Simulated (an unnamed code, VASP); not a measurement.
# WSe2 (WSe2 monolayer): VASP beside the unnamed code

One calculation is typed for both programs; each brings its own data sets and cutoff. How far apart do they land?

Program: the unnamed code. Level of theory: plane waves, with VASP 6.6.1 beside it; band structure at PBE and single point at PBE. Results are calculated unless marked as measured.

### Step 1. The starting structure

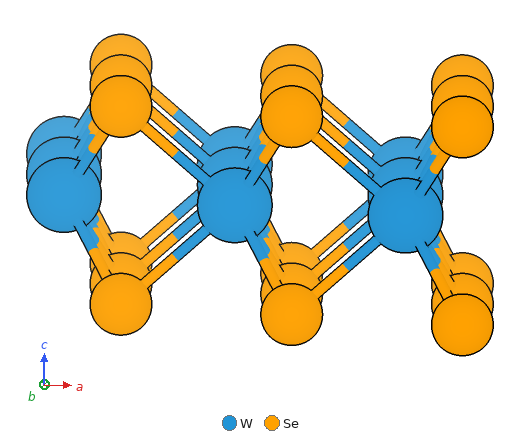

The starting structure, seen nearly edge on (tungsten blue, selenium orange). 3×3×1 cells are drawn.

The cell holds 3 atoms: 1 W and 2 Se. Its edges and angles: a = 3.320 Å, b = 3.320 Å, c = 11.000 Å, α = 90.0°, β = 90.0°, γ = 120.0°. Vacuum lies along c.

### Step 2. VASP: band structure, PBE

The same path points are solved in both programs, so levels can be compared one by one.

Lines of VASP's logs that name or quote its potential files are left out.

The input, INCAR:

```
SYSTEM = WSe2
PREC = Accurate
ENCUT = 340
EDIFF = 1E-08
NELM = 100
ISMEAR = 0
SIGMA = 0.01
LREAL = .FALSE.
ALGO = Normal
GGA = PE
NBANDS = 19
LASPH = .TRUE.
LORBIT = 11
LWAVE = .TRUE.
LCHARG = .FALSE.
KPAR = 8
```

The input, POSCAR:

```
WSe2
1.0
    3.3200000000      0.0000000000      0.0000000000
   -1.6600000000      2.8752043406      0.0000000000
    0.0000000000      0.0000000000     11.0000000000
W Se
1 2
Direct
    0.3333333333      0.6666666667      0.5000000000
    0.6666666667      0.3333333333      0.6523179320
    0.6666666667      0.3333333333      0.3476820680
```

The input, KPOINTS:

```
Automatic mesh
0
Gamma
9 9 1
0 0 0
```

The input, KPOINTS_OPT:

```
Line mode
12
Line-mode
Reciprocal
  0.00000000   0.00000000   0.00000000 GAMMA
  0.50000000   0.00000000   0.00000000 M

  0.50000000   0.00000000   0.00000000 M
  0.33333333   0.33333333   0.00000000 K

  0.33333333   0.33333333   0.00000000 K
  0.00000000   0.00000000   0.00000000 GAMMA

  0.00000000   0.00000000   0.00000000 GAMMA
  0.00000000   0.00000000   0.50000000 A

  0.00000000   0.00000000   0.50000000 A
  0.50000000   0.00000000   0.50000000 L

  0.50000000   0.00000000   0.50000000 L
  0.33333333   0.33333333   0.50000000 H

  0.33333333   0.33333333   0.50000000 H
  0.00000000   0.00000000   0.50000000 A

  0.50000000   0.00000000   0.50000000 L
  0.50000000   0.00000000   0.00000000 M

  0.33333333   0.33333333   0.00000000 K
  0.33333333   0.33333333   0.50000000 H
```

Potentials, in the order of the species: W_sv_GW and Se_GW (PBE family, release 64).

Started as:

```console
mpirun -np 8 vasp_std
```

Numbers of over 12 decimals in the logs are rounded to 6 here.

The log of the run:

```text
[banner, memory and clock lines left out]
running    8 mpi-ranks, on    1 nodes
 distrk:  each k-point on    1 cores,    8 groups
 distr:  one band on    1 cores,    1 groups

 POSCAR found type information on POSCAR W Se
 POSCAR found :  2 types and       3 ions
|                                                                             |
|           W    W    AA    RRRRR   N    N  II  N    N   GGGG   !!!           |
|           W    W   A  A   R    R  NN   N  II  NN   N  G    G  !!!           |
|           W    W  A    A  R    R  N N  N  II  N N  N  G       !!!           |
|           W WW W  AAAAAA  RRRRR   N  N N  II  N  N N  G  GGG   !            |
|           WW  WW  A    A  R   R   N   NN  II  N   NN  G    G                |
|           W    W  A    A  R    R  N    N  II  N    N   GGGG   !!!           |
|                                                                             |
|     For optimal performance we recommend to set                             |
|       NCORE = 2 up to number-of-cores-per-socket                            |
|     NCORE specifies how many cores store one orbital (NPAR=cpu/NCORE).      |
|     This setting can greatly improve the performance of VASP for DFT.       |
|     The default, NCORE=1 might be grossly inefficient on modern             |
|     multi-core architectures or massively parallel machines. Do your        |
|     Unfortunately you need to use the default for GW and RPA                |
|     calculations (for HF NCORE is supported but not extensively tested      |
|     yet).                                                                   |
|                                                                             |

 LDA part: xc-table for (Slater+PW92), standard interpolation
 POSCAR, INCAR and KPOINTS ok, starting setup
 FFT: planning ... GRIDC
 FFT: planning ... GRID_SOFT
 FFT: planning ... GRID
 WAVECAR not read
 entering main loop
       N       E                     dE             d eps       ncg     rms          rms(c)
DAV:   1     0.162838664930E+03    0.16284E+03   -0.11606E+04   568   0.848E+02
DAV:   2    -0.155093088664E+02   -0.17835E+03   -0.17523E+03   667   0.252E+02
DAV:   3    -0.258546082973E+02   -0.10345E+02   -0.10302E+02   666   0.629E+01
DAV:   4    -0.259786386452E+02   -0.12403E+00   -0.12380E+00   618   0.666E+00
DAV:   5    -0.259810911005E+02   -0.24525E-02   -0.24523E-02   590   0.843E-01    0.709E+01
DAV:   6    -0.240271442824E+02    0.19539E+01   -0.14008E+01   526   0.166E+01    0.677E+01
DAV:   7    -0.239689141836E+02    0.58230E-01   -0.58644E+00   538   0.105E+01    0.593E+00
DAV:   8    -0.236863235500E+02    0.28259E+00   -0.13816E+00   515   0.546E+00    0.190E+00
DAV:   9    -0.236890770150E+02   -0.27535E-02   -0.66073E-02   549   0.151E+00    0.977E-01
DAV:  10    -0.236876839167E+02    0.13931E-02   -0.35290E-03   564   0.368E-01    0.398E-01
DAV:  11    -0.236868152952E+02    0.86862E-03   -0.11604E-03   582   0.183E-01    0.697E-02
DAV:  12    -0.236868159996E+02   -0.70441E-06   -0.46739E-04   545   0.894E-02    0.435E-02
DAV:  13    -0.236870951335E+02   -0.27913E-03   -0.31575E-04   520   0.722E-02    0.135E-01
DAV:  14    -0.236871154460E+02   -0.20313E-04   -0.36651E-05   486   0.364E-02    0.236E-02
DAV:  15    -0.236871150547E+02    0.39133E-06   -0.10318E-05   566   0.151E-02    0.182E-02
DAV:  16    -0.236871155126E+02   -0.45791E-06   -0.70612E-07   557   0.489E-03    0.115E-02
DAV:  17    -0.236871154872E+02    0.25370E-07   -0.87655E-08   586   0.157E-03    0.450E-03
DAV:  18    -0.236871155570E+02   -0.69740E-07   -0.10713E-08   421   0.636E-04    0.124E-03
DAV:  19    -0.236871155833E+02   -0.26364E-07   -0.12502E-09   345   0.211E-04    0.946E-04
DAV:  20    -0.236871155844E+02   -0.11210E-08   -0.51294E-10   306   0.144E-04
   1 F= -.23687116E+02 E0= -.23687116E+02  d E =-.145956-165
 Start KPOINTS_OPT (optional k-point list driver)
k-point batch [1-12\108]
       N       E                     dE             ncg
DAV:   1    -0.291502877296E+04   -0.71144E+04      592
DAV:   2    -0.503897762584E+04   -0.21239E+04      657
DAV:   3    -0.517130370254E+04   -0.13233E+03      655
DAV:   4    -0.517309985832E+04   -0.17962E+01      564
DAV:   5    -0.517314966041E+04   -0.49802E-01      644
DAV:   6    -0.517315018795E+04   -0.52754E-03      589
DAV:   7    -0.517315020465E+04   -0.16698E-04      631
DAV:   8    -0.517315020520E+04   -0.55316E-06      610
DAV:   9    -0.517315020522E+04   -0.19688E-07      570
DAV:  10    -0.517315020522E+04   -0.11305E-08      453
[...]
k-point batch [97-108\108]
       N       E                     dE             ncg
DAV:   1    -0.345570384764E+04   -0.13885E+05      648
DAV:   2    -0.517089242583E+04   -0.17152E+04      747
DAV:   3    -0.524478306961E+04   -0.73891E+02      592
DAV:   4    -0.524598030797E+04   -0.11972E+01      620
DAV:   5    -0.524599608117E+04   -0.15773E-01      565
DAV:   6    -0.524599638414E+04   -0.30297E-03      598
DAV:   7    -0.524599639034E+04   -0.61972E-05      573
DAV:   8    -0.524599639047E+04   -0.13570E-06      608
DAV:   9    -0.524599639048E+04   -0.28558E-08      490
 writing wavefunctions
```

Hardware: 8 MPI ranks of AMD EPYC 9R45 (Zen 5), shared host.

OUTCAR, selected parts (step 2):

```text
ion  position               nearest neighbor table
   1  0.333  0.667  0.500-   2 2.55   3 2.55   2 2.55   3 2.55   2 2.55   3 2.55
   2  0.667  0.333  0.652-   1 2.55   1 2.55   1 2.55
   3  0.667  0.333  0.348-   1 2.55   1 2.55   1 2.55

  LATTYP: Found a hexagonal cell.
 ALAT       =     3.3200000000
 C/A-ratio  =     3.3132530120

 Subroutine GETGRP returns: Found 12 space group operations
 (whereof 12 operations were pure point group operations)

The static configuration has the point symmetry D_3h.

 Found     12 irreducible k-points:

   k-points           NKPTS =     12   k-points in BZ     NKDIM =     12   number of bands    NBANDS=     19

   dimension x,y,z NGX =    20 NGY =   20 NGZ =   70
   dimension x,y,z NGXF=    40 NGYF=   40 NGZF=  140

   ENCUT  =  340.0 eV  24.99 Ry    5.00 a.u.   4.99  4.99 16.54*2*pi/ulx,y,z

   NELECT =      26.0000    total number of electrons

 k-points in reciprocal lattice and weights: Automatic mesh
   0.00000000  0.00000000  0.00000000       0.012
   0.11111111  0.00000000  0.00000000       0.074
   0.22222222  0.00000000  0.00000000       0.074
   0.33333333  0.00000000  0.00000000       0.074
   0.44444444  0.00000000  0.00000000       0.074
   0.11111111  0.11111111  0.00000000       0.074
   0.22222222  0.11111111  0.00000000       0.148
   0.33333333  0.11111111  0.00000000       0.148
   0.44444444  0.11111111  0.00000000       0.074
   0.22222222  0.22222222  0.00000000       0.074
   0.33333333  0.22222222  0.00000000       0.148
   0.33333333  0.33333333  0.00000000       0.025

 average (electrostatic) potential at core
       1 -95.3828       2 -56.7535       3 -56.7535

 E-fermi :   1.6865

 k-point     1 :       0.0000    0.0000    0.0000
  band No.  band energies     occupation
    ...
      9      -0.8575      2.00000
     10      -0.6361      2.00000
     11       0.2511      2.00000
     12       0.2511      2.00000
     13       1.1740      2.00000
     14       4.3952      0.00000
     15       4.3952      0.00000
     16       4.5678      0.00000
     17       4.5678      0.00000
     18       5.4354      0.00000
    ...

 k-point     2 :       0.1111    0.0000    0.0000
  band No.  band energies     occupation
    ...
      9      -1.0399      2.00000
     10      -0.6862      2.00000
     11      -0.0395      2.00000
     12       0.2981      2.00000
     13       1.1053      2.00000
     14       3.9050      0.00000
     15       4.0651      0.00000
     16       4.3467      0.00000
     17       4.6940      0.00000
     18       5.9342      0.00000
    ...

 k-point     3 :       0.2222    0.0000    0.0000
  band No.  band energies     occupation
    ...
      9      -1.8530      2.00000
     10      -0.6275      2.00000
     11      -0.2459      2.00000
     12      -0.0324      2.00000
     13       0.7177      2.00000
     14       3.4176      0.00000
     15       3.9404      0.00000
     16       4.1169      0.00000
     17       5.2518      0.00000
     18       6.5696      0.00000
    ...

  Total       -0.5066758     -0.5066758     -0.3411274      0.0000000      0.0000000     -0.0000000
  in kB       -7.7310990     -7.7310990     -5.2050835      0.0000000      0.0000000     -0.0000000
  external PRESSURE =      -6.8890938 kB  Pullay stress =       0.0000000 kB

  energy-cutoff  :      340.00
  volume of cell :      105.00
      direct lattice vectors                 reciprocal lattice vectors
     3.320000000  0.000000000  0.000000000     0.301204819  0.173900683  0.000000000
    -1.660000000  2.875204341  0.000000000     0.000000000  0.347801367  0.000000000
     0.000000000  0.000000000 11.000000000     0.000000000  0.000000000  0.090909091

 POSITION                                       TOTAL-FORCE (eV/Angst)
 -----------------------------------------------------------------------------------
     -0.00000      1.91680      5.50000         0.000000     -0.000000      0.000000
      1.66000      0.95840      7.17550        -0.000000      0.000000      0.074299
      1.66000      0.95840      3.82450        -0.000000      0.000000     -0.074299
 -----------------------------------------------------------------------------------
    total drift:                                0.000001     -0.000000     -0.000000

  FREE ENERGIE OF THE ION-ELECTRON SYSTEM (eV)
  ---------------------------------------------------
  free  energy   TOTEN  =       -23.6871155844 eV

  energy  without entropy=      -23.6871155844  energy(sigma->0) =      -23.68711558

 total charge
# of ion       s       p       d       f       tot
--------------------------------------------------
    1        3.003   6.013   3.041   0.044  12.101
    2        1.464   2.306   0.066   0.000   3.836
    3        1.464   2.306   0.066   0.000   3.836
--------------------------------------------------
tot          5.931  10.625   3.174   0.044  19.773

[... 3 further parts left out ...]
```

### Step 3. The unnamed code: band structure, PBE

The unnamed code runs on its default PAW (the set named soft_2) files.

The same cell, functional, mesh and smearing now go to the unnamed code, which takes its cutoff from its data sets.

The input, input.yaml:

```yaml
crystal:
  lattice:
    - [3.32, 0.0, 0.0]
    - [-1.66, 2.8752043406, 0.0]
    - [0.0, 0.0, 11.0]
  atoms:
    - { symbol: W, position: [0.3333333333, 0.6666666667, 0.5] }
    - { symbol: Se, position: [0.6666666667, 0.3333333333, 0.652317932] }
    - { symbol: Se, position: [0.6666666667, 0.3333333333, 0.347682068] }
hamiltonian:
  xc: pbe
  pseudopotentials: { kind: paw }
kpoints:
  mp_grid: { grid: [9, 9, 1] }
  band_path:
    path:
      - [0.0, 0.0, 0.0]
      - [0.13636, 0.0, 0.0]
      - [0.31818, 0.0, 0.0]
      - [0.5, 0.0, 0.0]
      - [0.4697, 0.06061, 0.0]
      - [0.40909, 0.18182, 0.0]
      - [0.34848, 0.30303, 0.0]
      - [0.33333, 0.33333, 0.0]
      - [0.30303, 0.30303, 0.0]
      - [0.18182, 0.18182, 0.0]
      - [0.06061, 0.06061, 0.0]
      - [0.0, 0.0, 0.0]
      - [0.0, 0.0, 0.18182]
      - [0.0, 0.0, 0.36364]
      - [0.0, 0.0, 0.5]
      - [0.13636, 0.0, 0.5]
      - [0.31818, 0.0, 0.5]
      - [0.5, 0.0, 0.5]
      - [0.4697, 0.06061, 0.5]
      - [0.40909, 0.18182, 0.5]
      - [0.34848, 0.30303, 0.5]
      - [0.33333, 0.33333, 0.5]
      - [0.30303, 0.30303, 0.5]
      - [0.18182, 0.18182, 0.5]
      - [0.06061, 0.06061, 0.5]
      - [0.5, 0.0, 0.5]
      - [0.5, 0.0, 0.31818]
      - [0.5, 0.0, 0.13636]
      - [0.5, 0.0, 0.0]
      - [0.33333, 0.33333, 0.13636]
      - [0.33333, 0.33333, 0.31818]
      - [0.33333, 0.33333, 0.5]
    npoints: 1
scf:
  occupations: { method: gaussian, width: 0.01 }
  n_extra_bands: 7
output:
  forces: true
  eigenvalues: true
```

Started as:

```console
dft run input.yaml --threads 2 --pin off --max-ram 4608MiB --backend cpu --events-out ev --progress --plain --runs-dir out
```

The log of the run:

```text
scf.n_extra_bands = 7 over 23 filled bands (N_el = 46.0): the run solves 30 bands
Engine: dft, aarch64-unknown-linux-gnu
Pseudopotentials: kind: paw
Pseudopotential: W, paw, valence charge 14, recommended cutoff 420 eV (normal), W.paw
Pseudopotential: Se, paw, valence charge 16, recommended cutoff 420 eV (normal), Se.paw
Functional definition: PBE
  parameter kappa = 0.804
  parameter beta = 0.066725
  exchange = pbe_x(kappa = kappa, mu = beta*pi^2/3)
  correlation = pbe_c(beta = beta)
Crystal: 3 atoms, lattice volume = 105.002 Å³
Basis set: ecut = 420 eV, 2089 PW (Γ), exchange–correlation on 48×48×150 points (8 copies of the dense FFT grid, shifted against one another)
Bands: 30, of which v1, the nominal top of the filled ones, is band 23 counted from 1 (22 counted from 0)
Symmetry: 12 space group operations
Space group: P-6m2 (ITA 187), of the structure as read, at distance tolerance 4.7e-5 Å
k-points: 12 of 81 (time reversal used)
Non-local potential: W, projectors of the file, l = 0: 3, l = 1: 2, l = 2: 2, l = 3: 1
Non-local potential: Se, projectors of the file, l = 0: 2, l = 1: 2, l = 2: 3, l = 3: 1
PAW form: soft (Blöchl's): semilocal exchange-correlation on the pseudo side does not see the compensation charge
PAW one-centre angular grid: W, 590 points (default); XC on 64 Gauss nodes
PAW one-centre angular grid: Se, 590 points (default); XC on 64 Gauss nodes
Initial density: superposition of atomic densities (neutral atoms: chi_scale 0, normalization atom), corrected by the library's trained network
Initial wavefunctions: pseudopotential atomic-orbital guess
Functional: x = pbe(κ = 0.804, μ = 0.219515), c = pbe(β = 0.066725)
SCF iter   1: F=—  HF=-21324.650888 eV  |F-HF|=—  |Δ(HF+E_count)|=         —  Δρ=3.56e-3  dr2=4.72e-3  ethr=1.77e-3  ⟨swp⟩=7.5  Hψ=1651  notcnv=0
preconditioner: auto → Resta (q_TF=auto, 2.378 Å⁻¹)  ε∞=3.5  [insulator: Δε(μ)=1.557 eV  Ē_g=9.768 eV  σ=0.010 eV  W_gap=1.00  n_scr=26 (ndim 8)  ℏωp=15.4 eV  f_vac=0.424  D(μ)=0.00/eV (n_scr^D=0)  ε∞_Penn≈3.5  vacuum switching on, ρ_ref=6.9e-3 e/Å³]
SCF iter   2: F=—  HF=-21324.655263 eV  |F-HF|=—  |Δ(HF+E_count)|=   4.37e-3  Δρ=1.96e-3  dr2=1.29e-3  ethr=1.03e-5  ⟨swp⟩=3.0  Hψ=734  notcnv=0  defer=27
SCF iter   3: F=—  HF=-21324.657647 eV  |F-HF|=—  |Δ(HF+E_count)|=   2.38e-3  Δρ=6.27e-4  dr2=8.44e-4  ethr=2.79e-6  ⟨swp⟩=2.3  Hψ=538  notcnv=0  defer=27
SCF iter   4: F=—  HF=-21324.657595 eV  |F-HF|=—  |Δ(HF+E_count)|=   5.26e-5  Δρ=1.33e-4  dr2=4.63e-5  ethr=1.84e-6  ⟨swp⟩=2.0  Hψ=462  notcnv=0  defer=27
SCF iter   5: F=—  HF=-21324.657569 eV  |F-HF|=—  |Δ(HF+E_count)|=   2.55e-5  Δρ=4.89e-5  dr2=2.28e-6  ethr=1.01e-7  ⟨swp⟩=2.2  Hψ=449  notcnv=0  defer=27
SCF iter   6: F=—  HF=-21324.657572 eV  |F-HF|=—  |Δ(HF+E_count)|=   2.88e-6  Δρ=9.91e-6  dr2=2.22e-7  ethr=4.96e-9  ⟨swp⟩=2.4  Hψ=645  notcnv=0  defer=27
SCF iter   7: F=-21324.657572 eV  HF=-21324.657572 eV  |F-HF|=5.46e-8  |Δ(HF+E_count)|=   9.44e-8  Δρ=4.33e-6  dr2=4.69e-8  ethr=2.17e-10  ⟨swp⟩=10.8  Hψ=1727  notcnv=0
SCF 1 converged in 7 iterations: F = -21324.657572 eV  dr2 = 4.69e-8
  greatest PAW one-centre occupation: 1.000 electrons in one spin orbital (limit 2), on the Se atom at site 1 (counted from 0), in its partial waves of l = 2
NSCF: frozen V_eff on 32 k-points
SCF converged after 7 iterations
Free energy (F): -21324.657572 eV
Harris-Foulkes:  -21324.657572 eV  (|F-HF|=5.46e-8)
Internal energy: -21324.657572 eV  (E = F + TS)
E sigma→0 (E₀):  -21324.657572 eV
Fermi energy:    5.958029 eV
--- Per-component energies (eV) ---
  E_band       = -1183.492180
  E_kinetic    = 687.761804
  E_local      = -15554.534514  (includes V_loc(G=0)·N_el)
  E_nonlocal   = -1189.877268
  E_hartree    = 7498.420776
  E_xc         = -475.671032
  E_vxc        = -435.600499  (∫ρ·V_xc dr)
  E_paw        = -12385.596955  (= ΣΔE_a)
  E_vpaw       = 311.935381  (= ΣTr[D̂ρ^β])
  E_aug_tail   = -0.001239  (compensation charges beyond the density's cutoff)
  E_ewald      = 94.840857
  E_smearing   = -0.000000  (= −TS)
  E_closure    = -0.000000  (closes the sum)
  Σ components = -21324.657572   (vs F -21324.657572, Δ=0.00e0)
--- Forces (eV/Å), atoms counted from 1 ---
  atom   1  W      0.00000000     0.00000000     0.00000000
  atom   2  Se    -0.00000000    -0.00000000     0.04886086
  atom   3  Se    -0.00000000    -0.00000000    -0.04886086
  max |Σ_I F_I| component: 1.85e-17 eV/Å
--- Band table (eV; the first three rows and the last of 12) ---
  k-point 0: bands = [... 19 lower, 3.0532, 3.9444, 3.9444, 4.8643, 8.0880, 8.0880, 8.2571, 8.2571, ... 3 higher]
  k-point 1: bands = [... 19 lower, 3.0079, 3.6538, 3.9887, 4.7955, 7.5975, 7.7609, 8.0367, 8.3866, ... 3 higher]
  k-point 2: bands = [... 19 lower, 3.0657, 3.4479, 3.6552, 4.4086, 7.1108, 7.6321, 7.8156, 8.9439, ... 3 higher]
  k-point 11: bands = [... 19 lower, 1.4585, 1.9340, 2.8620, 5.1853, 6.7308, 8.0252, 8.6414, 10.0473, ... 3 higher]
```

Wall time 7.6 s (2 threads of Arm Neoverse N1, shared host); peak memory 0.34 GiB.

### Step 4. Side by side

Known differences besides the PAW data sets themselves: the data sets hold 46 valence electrons in the unnamed code (default PAW (the set named soft_2) files) and 26 in VASP; the cutoff is 420 eV in the unnamed code and 340 eV in VASP. Total energies have different zeros and are not compared.

Compared:

| quantity | unnamed code | VASP | difference |
| --- | --- | --- | --- |
| gap over the path points (eV) | 1.545 | 1.541 | +0.004 |

Forces (eV/Å; atoms numbered as in POSCAR):

```csv
atom,"unnamed code x, y, z","VASP x, y, z"
W1,"0.000, 0.000, 0.000","0.000, 0.000, 0.000"
Se2,"0.000, 0.000, 0.049","0.000, 0.000, 0.074"
Se3,"0.000, 0.000, -0.049","0.000, 0.000, -0.074"
```

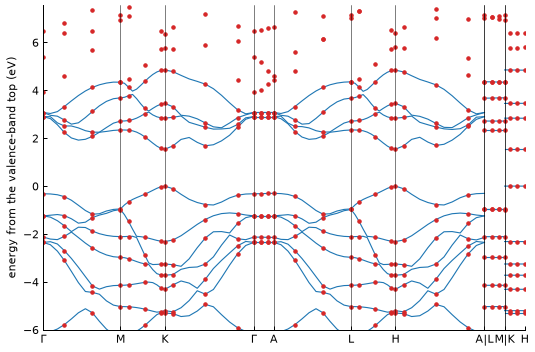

Bands from VASP (lines) and levels from the unnamed code (dots). Dots without a line are higher empty bands that the VASP plot leaves out.

Levels at points of the path, from each program's valence-band top (eV; 4 filled, then empty):

```
k (reciprocal lattice)                                 unnamed                                    VASP
     0.000 0.000 0.000  -2.13 -1.24 -1.24 -0.32 2.90 2.90 3.07  -2.13 -1.24 -1.24 -0.32 2.90 2.90 3.07
     0.136 0.000 0.000  -2.10 -1.66 -1.23 -0.44 2.24 2.52 2.76  -2.10 -1.66 -1.23 -0.44 2.24 2.51 2.76
     0.318 0.000 0.000  -2.58 -1.88 -1.31 -1.17 2.08 2.25 3.12  -2.58 -1.88 -1.31 -1.17 2.08 2.25 3.12
     0.500 0.000 0.000  -2.97 -2.12 -0.98 -0.95 2.35 2.72 3.70  -2.97 -2.11 -0.98 -0.95 2.35 2.72 3.69
     0.470 0.061 0.000  -3.03 -2.11 -1.47 -0.66 2.34 2.74 3.78  -3.03 -2.10 -1.47 -0.66 2.34 2.74 3.77
     0.409 0.182 0.000  -3.25 -2.87 -2.15 -0.34 2.06 3.03 3.25  -3.25 -2.87 -2.14 -0.34 2.06 3.02 3.25
     0.348 0.303 0.000  -3.72 -3.26 -2.31 -0.03 1.58 2.85 3.43  -3.71 -3.26 -2.30 -0.03 1.58 2.85 3.42
     0.333 0.333 0.000   -3.73 -3.25 -2.32 0.00 1.54 2.84 3.46   -3.72 -3.25 -2.31 0.00 1.54 2.84 3.45
     0.303 0.303 0.000  -3.70 -3.28 -2.26 -0.11 1.69 2.88 3.31  -3.69 -3.28 -2.25 -0.11 1.68 2.87 3.31
     0.182 0.182 0.000  -3.26 -2.16 -1.40 -0.77 1.69 2.46 2.64  -3.25 -2.16 -1.39 -0.77 1.68 2.46 2.64
```

The forces differ by 12 meV/Å r.m.s., which is 34.2 % of the r.m.s. force of 0.04 eV/Å (both taken over all components). Among the levels compared (up to four filled and three empty ones at each point), filled levels agree within 8 meV and empty ones within 10 meV.

(Part 1 of 2 ends here.)

[Lines on the potential files, build, host, timing and source positions are cut from VASP's logs without a mark.]

[Logs are printed without paths, hosts, clocks, repeated set-up lines and the standing remarks that a program may print on its own settings, such as how far it seeks lower states.]

[Hosts, paths, dates, database ids (printed as entryN), source tags and the programs' standing remarks are cut or masked in the printed files.]
